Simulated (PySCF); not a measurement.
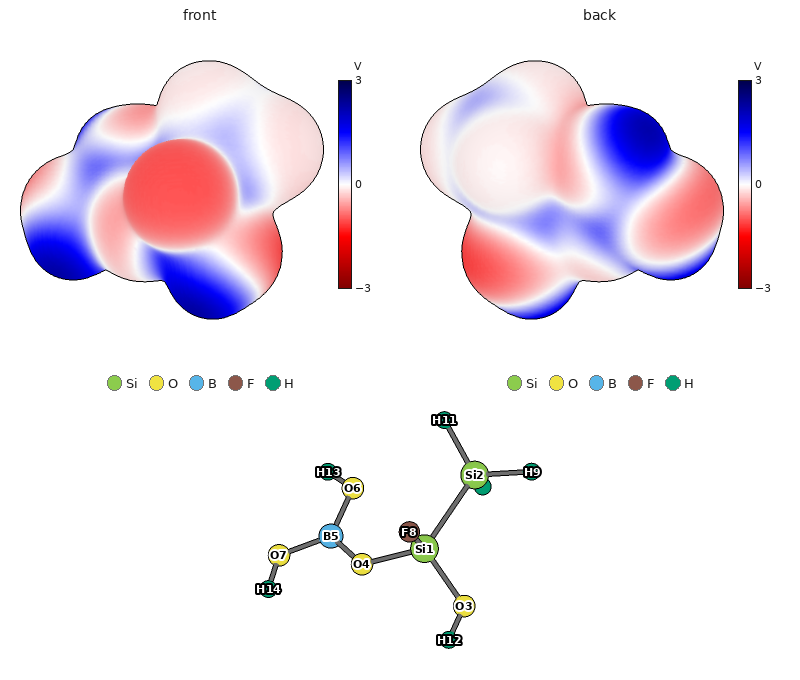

BFH6O4Si2 (SMILES OB(O)O[Si](O)(F)[SiH3]). The molecular electrostatic potential painted on the density surface at 0.001 e/bohr³, seen from the front and from behind; red is negative and blue positive. The bare structure is drawn below in the same view.

Geometry: PBE0-D3(BJ)/def2-SVP.

All numbers below come from PBE0/pcSseg-1, SCF density, gas phase, non-relativistic (PySCF 2.14.0).

```yaml
atoms:
  - { symbol: Si, position_ang: [-0.5608, 1.0314, -0.3759] }
  - { symbol: Si, position_ang: [-1.8462, -0.2691, 1.0640] }
  - { symbol: O, position_ang: [-1.3874, 1.2535, -1.7813] }
  - { symbol: O, position_ang: [0.9537, 0.4382, -0.7287] }
  - { symbol: B, position_ang: [1.6565, -0.5948, -0.1729] }
  - { symbol: O, position_ang: [1.0684, -1.3504, 0.7984] }
  - { symbol: O, position_ang: [2.9218, -0.8821, -0.5816] }
  - { symbol: F, position_ang: [-0.2784, 2.4845, 0.2948] }
  - { symbol: H, position_ang: [-3.2078, 0.3460, 1.1407] }
  - { symbol: H, position_ang: [-1.9736, -1.6599, 0.5414] }
  - { symbol: H, position_ang: [-1.2444, -0.2723, 2.4280] }
  - { symbol: H, position_ang: [-0.9724, 1.7854, -2.4682] }
  - { symbol: H, position_ang: [1.6426, -2.0527, 1.1187] }
  - { symbol: H, position_ang: [3.2211, -0.2724, -1.2631] }
```

Where is the surface potential most negative and most positive?

Answer. The most negative region (about −1.1 V) lies over O3, the most positive (about +2.1 V) over H12, H13 and H14. O3 is a likely acceptor of a hydrogen bond.

What dipole moment does the calculation give?

Answer. Its dipole moment is 2.31 D.

Timing: the PBE0/pcSseg-1 NMR shielding run behind this (14 atoms in its input) took 30 s of wall time on one thread of Arm Neoverse V2, with a peak memory of 0.93 GiB. The host was shared with other jobs.
